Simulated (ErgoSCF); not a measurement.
**SiH (SMILES [SiH]) at 6 levels**

Aim: a comparison of 6 runs (UHF/STO-3G, UHF/3-21G, UHF/def2-SVP, UHF/def2-TZVP, UPBE0/STO-3G, UPBE0/def2-SVP) of SiH. 

The results are computed with ErgoSCF 3.8.

8 further runs of the same task are left out: 8 that didn't finish.

## (1) The molecule

SiH has 2 atoms, charge 0, and is taken as a doublet. SMILES: `[SiH]`. Geometry: relaxed at GFN2-xTB.

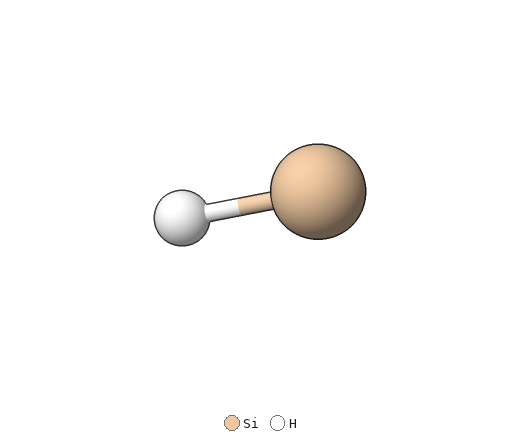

The structure, seen from a chosen angle (silicon light orange, hydrogen white).

## (2) A single-point energy at UHF/STO-3G (run 1)

The input, input.xyz:

```xyz
2

Si     0.000000     0.000000     0.000000
H      0.000000     0.000000     1.516560
```

The input, ergo.in:

```
set_nthreads(1)
molecule "input.xyz"
scf.use_diagonalization = 1
tmpdir = "."
basis = "STO-3G"
scf.max_number_of_iterations = 120
spin_polarization = 1
scf.output_mulliken_pop = 1
run "HF"
```

The basis set STO-3G is read from a file made from the Basis Set Exchange's data (not shown).

Launch:

```bash
$ ergo ergo.in
```

The program printed:

```text
[...]
INSC SCF_general constructor, number of basis functions: 10
[...]
INSC Energy   1 =       -252.85932545267
[...]
INDE E_LUMO =          0.26620102891
[...]
INSC Energy   9 =       -286.05764299909  ( diff     -0.000000003963862 )
[...]
RESC CONVERGED after   9 iterations.
RESC FINAL ENERGY:       -286.05764299909
RESC FINAL <S2> =          0.75290169616
[...]
INSC SCF: dipole_moment_x [atomic units] =      -0.00000000
INSC SCF: dipole_moment_y [atomic units] =      -0.00000000
INSC SCF: dipole_moment_z [atomic units] =      -0.05239642
[...]
```

Wall time 0.4 s (1 thread of Intel Xeon 6975P-C (Granite Rapids), shared host); peak memory 0.26 GiB.

## (3) The energy at UHF/3-21G (run 2)

The input, job.ego:

```
set_nthreads("env")
molecule_inline
Si   0.00000000   0.00000000   0.00000000
H    0.00000000   0.00000000   2.86588305
EOF
spin_polarization = 1
tmpdir = "."
basis = "3-21G"
scf.max_number_of_iterations = 120
scf.use_diagonalization = 1
scf.output_mulliken_pop = 1
run "HF"
```

The basis set 3-21G is read from a file made from the Basis Set Exchange's data (not shown).

Launch:

```bash
$ ergo job.ego
```

The program printed:

```text
[...]
INSC SCF_general constructor, number of basis functions: 15
[...]
INSC Energy   1 =       -193.64485172657
[...]
INDE E_LUMO =          0.01979654962
[...]
INSC Energy  12 =       -287.90703990746  ( diff     -0.000000000004093 )
[...]
RESC CONVERGED after  12 iterations.
RESC FINAL ENERGY:       -287.90703990746
RESC FINAL <S2> =          0.75323098676
[...]
INSC SCF: dipole_moment_x [atomic units] =       0.00000000
INSC SCF: dipole_moment_y [atomic units] =       0.00000000
INSC SCF: dipole_moment_z [atomic units] =       0.22149685
[...]
```

Run time: 0.46 s. Hardware: 1 thread of Intel Xeon 6975P-C (Granite Rapids), shared host; peak memory 0.26 GiB.

Runs 3 to 5 aren't shown in full; the table further down has their settings and results.

## (4) The energy at UPBE0/def2-SVP (run 6)

The input, input.ego:

```
set_nthreads("env")
molecule_inline
Si   0.00000000   0.00000000   0.00000000
H    0.00000000   0.00000000   2.86588305
EOF
scf.max_number_of_iterations = 120
basis = "def2-SVP"
XC.sparse_mode = 0
scf.use_diagonalization = 1
XC.angint = 41
charge = 0
spin_polarization = 1
XC.radint = 1e-11
tmpdir = "."
scf.output_mulliken_pop = 1
run "PBE0"
```

The basis set def2-SVP is read from a file made from the Basis Set Exchange's data (not shown).

Launch:

```bash
$ ergo input.ego
```

The program printed:

```text
[...]
INDF Weighted mixed functional:
[...]
INSC Energy   1 =       -145.62230748885
[...]
INDE E_LUMO =         -0.10403757982
[...]
INSC Energy  12 =       -289.76451581759  ( diff     -0.000000000002103 )
[...]
RESC CONVERGED after  12 iterations.
RESC FINAL ENERGY:       -289.76451581759
RESC FINAL <S2> =          0.75501336025
[...]
INSC SCF: dipole_moment_x [atomic units] =      -0.00000000
INSC SCF: dipole_moment_y [atomic units] =       0.00000000
INSC SCF: dipole_moment_z [atomic units] =       0.13893410
[...]
```

Run time: 1.2 s. Hardware: 1 thread of Intel Xeon 6975P-C (Granite Rapids), shared host; peak memory 0.26 GiB.

## (5) Overview of the runs

```tsv
run	level	integration grid	radint	energy (Eh)	dipole moment (D)	⟨S²⟩	wall time
1	UHF/STO-3G	–	–	-286.057643	0.13	0.753	0.4 s
2	UHF/3-21G	–	–	-287.907040	0.56	0.753	0.46 s
3	UHF/def2-SVP	–	–	-289.333997	0.36	0.764	0.82 s
4	UHF/def2-TZVP	–	–	-289.433957	0.23	0.773	3.3 s
5	UPBE0/STO-3G	Turbo	1e-11	-286.454391	0.10	0.751	0.72 s
6	UPBE0/def2-SVP	Turbo	1e-11	-289.764516	0.35	0.755	1.2 s
```

## (6) Results

| quantity | value |
| --- | --- |
| run 6: total energy | -289.76452 Eh |
| run 6: dipole moment | 0.35 D |
| run 6: ⟨S²⟩ | 0.755 |

**Reading.** The dipole moment (its size) runs from 0.10 D (UPBE0/STO-3G) to 0.56 D (UHF/3-21G). The two ends differ in method and basis. The two dipoles point in opposite directions. In runs 1, 5 the basis is minimal, so the values are rough. All runs together took 7 s, the longest 3.3 s.
